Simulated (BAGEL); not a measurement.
# doublet C2H6BeO+: a chain of runs

We compute the energy (doublet C2H6BeO+, ROHF/6-31G*), then the energy (singlet C2H6BeO, HF/6-31G*), then a single-point energy (doublet C2H6BeO+, ROHF/6-31G*), then a single-point energy (singlet C2H6BeO, HF/6-31G*), then a single-point energy (doublet C2H6BeO+, ROHF/6-31G*) of C2H6BeO. The setting varied is the integral approximation. 

The results are computed with BAGEL 1.2.2.

1 further run of the same task is left out (set aside as unsound or not needed).

## Step 1: The molecule

C2H6BeO+: 10 atoms, total charge +1, spin state doublet. As SMILES of the parent species, `[CH3][Be][O]C`. The shape comes from GFN2-xTB, which is rough for such elements, and wasn't checked as a minimum. That shape belongs to the parent species and isn't relaxed for this state.

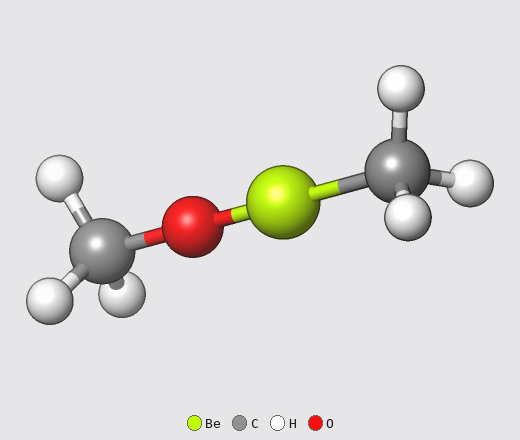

The structure, seen from a chosen angle (beryllium green, carbon grey, hydrogen white, oxygen red).

## Step 2: A single-point energy at ROHF/6-31G(d) (density fitting, spherical functions, property ionisation energy) (run 1)

File input.json:

```json
{ "bagel": [

{
  "title": "molecule",
  "basis": "6-31gs.json",
  "df_basis": "svp",
  "angstrom": true,
  "geometry": [
    { "atom": "Be", "xyz": [       0.022820,      -0.171970,       0.493670 ] },
    { "atom": "C", "xyz": [       0.110880,      -0.735120,       2.130760 ] },
    { "atom": "H", "xyz": [      -0.830590,      -0.664220,       2.669470 ] },
    { "atom": "H", "xyz": [       0.825990,      -0.189560,       2.741610 ] },
    { "atom": "H", "xyz": [       0.406500,      -1.777720,       2.217900 ] },
    { "atom": "O", "xyz": [      -0.043490,       0.274300,      -0.800220 ] },
    { "atom": "C", "xyz": [      -0.109400,       0.722830,      -2.093780 ] },
    { "atom": "H", "xyz": [      -1.050430,       1.257530,      -2.264360 ] },
    { "atom": "H", "xyz": [      -0.055460,      -0.119880,      -2.792530 ] },
    { "atom": "H", "xyz": [       0.723170,       1.403810,      -2.302520 ] }
  ]
},

{ "title": "rohf", "charge": 1, "nopen": 1 },

{ "title": "print", "file": "orbitals.molden", "orbitals": true }

]}
```

The basis set 6-31G* is read from a file made from the Basis Set Exchange's data (not shown).

On the command line:

```console
$ BAGEL_NUM_THREADS=1 BAGEL input.json > input.out
```

Standard output:

```text
* using 1 threads per process

  ===============================================================
  ===============================================================

  *** Geometry ***

  { "atom" : "Be", "xyz" : [      0.043124,     -0.324976,      0.932901 ] },
  { "atom" : "C", "xyz" : [      0.209533,     -1.389175,      4.026553 ] },
  { "atom" : "H", "xyz" : [     -1.569588,     -1.255194,      5.044567 ] },
[... 6 lines of this table left out ...]
  { "atom" : "H", "xyz" : [      1.366593,      2.652816,     -4.351132 ] },

  Number of auxiliary basis functions:       81

  Since a DF basis is specified, we compute 2- and 3-index integrals:
    o Being stored without compression. Storage requirement is 0.003 GB

  Number of basis functions:       68
  Number of electrons      :       30

    * METHOD: MOLECULE                             0.07

  *** Open-shell HF ***

  === Nuclear Repulsion ===
    93.5459296162

      * DIIS with orbital gradients will be used.

  === ROHF iteration (6-31gs.json) ===
      0       -169.18315878          0.03469447           0.02
      1       -169.28408322          0.02094246           0.02
      2       -169.30857880          0.01152722           0.02
[... 96 lines of this table left out ...]
     99       -169.33511313          0.00000085           0.02
    * Max iteration reached in SCF.

    * S^2 (ROHF) is 0.7500

    * Permanent dipole moment:
           (    0.108779,    -0.570457,     1.847016) a.u.

    * METHOD: ROHF                                 2.37

    * METHOD: PRINT                                0.01

  ===============================================================
```

It took 2.9 s on 1 thread of Intel Xeon at 2.50GHz (Skylake/Cascade Lake), shared host.

The run stopped without converging.

## Step 3: Singlet neutral C2H6BeO: the energy at HF/6-31G(d) (density fitting with svp-jkfit, spherical functions, property ionisation energy) (run 2)

File hf.json:

```json
{ "bagel" : [

{
  "title" : "molecule",
  "basis" : "6-31gs.json",
  "df_basis" : "svp-jkfit",
  "angstrom" : true,
  "geometry" : [
    { "atom" : "Be", "xyz" : [    0.022820,   -0.171970,    0.493670 ] },
    { "atom" : "C", "xyz" : [    0.110880,   -0.735120,    2.130760 ] },
    { "atom" : "H", "xyz" : [   -0.830590,   -0.664220,    2.669470 ] },
    { "atom" : "H", "xyz" : [    0.825990,   -0.189560,    2.741610 ] },
    { "atom" : "H", "xyz" : [    0.406500,   -1.777720,    2.217900 ] },
    { "atom" : "O", "xyz" : [   -0.043490,    0.274300,   -0.800220 ] },
    { "atom" : "C", "xyz" : [   -0.109400,    0.722830,   -2.093780 ] },
    { "atom" : "H", "xyz" : [   -1.050430,    1.257530,   -2.264360 ] },
    { "atom" : "H", "xyz" : [   -0.055460,   -0.119880,   -2.792530 ] },
    { "atom" : "H", "xyz" : [    0.723170,    1.403810,   -2.302520 ] }
  ]
},
{ "title" : "hf", "charge" : 0 },
{ "title" : "print", "file" : "orbitals.molden", "orbitals" : true }

]}
```

The basis set 6-31G* is read from a file made from the Basis Set Exchange's data (not shown).

On the command line:

```console
$ BAGEL_NUM_THREADS=1 BAGEL hf.json > hf.out
```

Standard output:

```text
* using 1 threads per process

  ===============================================================
  ===============================================================

  *** Geometry ***

  { "atom" : "Be", "xyz" : [      0.043124,     -0.324976,      0.932901 ] },
  { "atom" : "C", "xyz" : [      0.209533,     -1.389175,      4.026553 ] },
  { "atom" : "H", "xyz" : [     -1.569588,     -1.255194,      5.044567 ] },
[... 6 lines of this table left out ...]
  { "atom" : "H", "xyz" : [      1.366593,      2.652816,     -4.351132 ] },

  Number of auxiliary basis functions:      386

  Since a DF basis is specified, we compute 2- and 3-index integrals:
    o Being stored without compression. Storage requirement is 0.014 GB

  Number of basis functions:       68
  Number of electrons      :       30

    * METHOD: MOLECULE                             0.33

  *** RHF ***

  === Nuclear Repulsion ===
    93.5459296162

      * DIIS with orbital gradients will be used.

  === RHF iteration (6-31gs.json) ===
      0       -168.59462822          0.02303420           0.06
      1       -168.71518884          0.01547465           0.06
      2       -168.77647667          0.00186932           0.05
[... 8 lines of this table left out ...]
     11       -168.77799816          0.00000001           0.06
    * SCF iteration converged.

    * Permanent dipole moment:
           (    0.026209,    -0.167285,     0.484370) a.u.

    * METHOD: HF                                   0.86

    * METHOD: PRINT                                0.01

  ===============================================================
```

Run time: 1.6 s. Hardware: 1 thread of Intel Xeon at 2.50GHz (Skylake/Cascade Lake), shared host.

Runs 3 to 4 aren't shown in full; the table further down has their settings and results.

## Step 4: The energy at ROHF/6-31G(d) (density fitting with AutoAux, spherical functions, property ionisation energy) (run 5)

File job.json:

```json
{ "bagel": [

{
  "title": "molecule",
  "basis": "6-31gs.json",
  "df_basis": "6-31gs-autoaux.json",
  "angstrom": "true",
  "geometry": [
    { "atom": "Be", "xyz": [       0.022820,      -0.171970,       0.493670 ] },
    { "atom": "C", "xyz": [       0.110880,      -0.735120,       2.130760 ] },
    { "atom": "H", "xyz": [      -0.830590,      -0.664220,       2.669470 ] },
    { "atom": "H", "xyz": [       0.825990,      -0.189560,       2.741610 ] },
    { "atom": "H", "xyz": [       0.406500,      -1.777720,       2.217900 ] },
    { "atom": "O", "xyz": [      -0.043490,       0.274300,      -0.800220 ] },
    { "atom": "C", "xyz": [      -0.109400,       0.722830,      -2.093780 ] },
    { "atom": "H", "xyz": [      -1.050430,       1.257530,      -2.264360 ] },
    { "atom": "H", "xyz": [      -0.055460,      -0.119880,      -2.792530 ] },
    { "atom": "H", "xyz": [       0.723170,       1.403810,      -2.302520 ] }
  ]
},

{
  "title": "rohf",
  "charge": 1,
  "nopen": 1
},

{
  "title": "print",
  "file": "orbitals.molden",
  "orbitals": "true"
}

]}
```

The basis set 6-31G* is read from a file made from the Basis Set Exchange's data (not shown).

On the command line:

```console
$ BAGEL_NUM_THREADS=1 BAGEL job.json > job.out
```

Standard output:

```text
* using 1 threads per process

  ===============================================================
  ===============================================================

  *** Geometry ***

  { "atom" : "Be", "xyz" : [      0.043124,     -0.324976,      0.932901 ] },
  { "atom" : "C", "xyz" : [      0.209533,     -1.389175,      4.026553 ] },
  { "atom" : "H", "xyz" : [     -1.569588,     -1.255194,      5.044567 ] },
[... 6 lines of this table left out ...]
  { "atom" : "H", "xyz" : [      1.366593,      2.652816,     -4.351132 ] },

  Number of auxiliary basis functions:      487

  Since a DF basis is specified, we compute 2- and 3-index integrals:
    o Being stored without compression. Storage requirement is 0.018 GB

  Number of basis functions:       68
  Number of electrons      :       30

    * METHOD: MOLECULE                             0.42

  *** Open-shell HF ***

  === Nuclear Repulsion ===
    93.5459296162

      * DIIS with orbital gradients will be used.

  === ROHF iteration (6-31gs.json) ===
      0       -168.22484693          0.04437824           0.15
      1       -168.34452426          0.03350486           0.13
      2       -168.38170507          0.02288406           0.12
[... 15 lines of this table left out ...]
     18       -168.41823352          0.00000001           0.13
    * SCF iteration converged.

    * S^2 (ROHF) is 0.7500

    * Permanent dipole moment:
           (   -0.135957,     0.904384,    -2.622262) a.u.

    * METHOD: ROHF                                 2.75

    * METHOD: PRINT                                0.01

  ===============================================================
```

Run time: 3.9 s. Hardware: 1 thread of Intel Xeon at 2.50GHz (Skylake/Cascade Lake), shared host.

## Step 5: The series

| run | level | integral approximation | partner | energy (Eh) | wall time |
| --- | --- | --- | --- | --- | --- |
| 1 | ROHF/6-31G* (density fitting, spherical functions, property ionisation energy) | svp | cation | not converged | 2.9 s |
| 2 | HF/6-31G* (density fitting with svp-jkfit, spherical functions, property ionisation energy) | svp-jkfit | base | -168.777998 | 1.6 s |
| 3 | ROHF/6-31G* (density fitting with svp-jkfit, spherical functions, property ionisation energy) | svp-jkfit | cation | -168.418139 | 3.6 s |
| 4 | HF/6-31G* (density fitting with AutoAux, spherical functions, property ionisation energy) | AutoAux | base | -168.778020 | 2.1 s |
| 5 | ROHF/6-31G* (density fitting with AutoAux, spherical functions, property ionisation energy) | AutoAux | cation | -168.418234 | 3.9 s |

## Step 6: Outcome

| quantity | value |
| --- | --- |
| run 5, ROHF/6-31G*: total energy | -168.41823 Eh |
| run 5, ROHF/6-31G*: ⟨S²⟩ | 0.750 |
| vertical ionisation energy (to the doublet cation), HF/6-31G* (run 2, integral approximation svp-jkfit) | 9.792 eV |
| vertical ionisation energy (to the doublet cation), HF/6-31G* (run 4, integral approximation AutoAux) | 9.790 eV |

At HF/6-31G*: removing an electron at fixed nuclei costs 9.79 eV (945 kJ/mol). The negative HOMO energy of the first species, 11.46 eV, lies 1.67 eV above that difference. At HF/6-31G*: removing an electron at fixed nuclei costs 9.79 eV (226 kcal/mol). −ε(HOMO) before ionisation, 11.46 eV, is 1.67 eV above this ionisation energy. All runs together took 14 s, the longest 3.9 s. 1 of the 5 runs did not end normally.
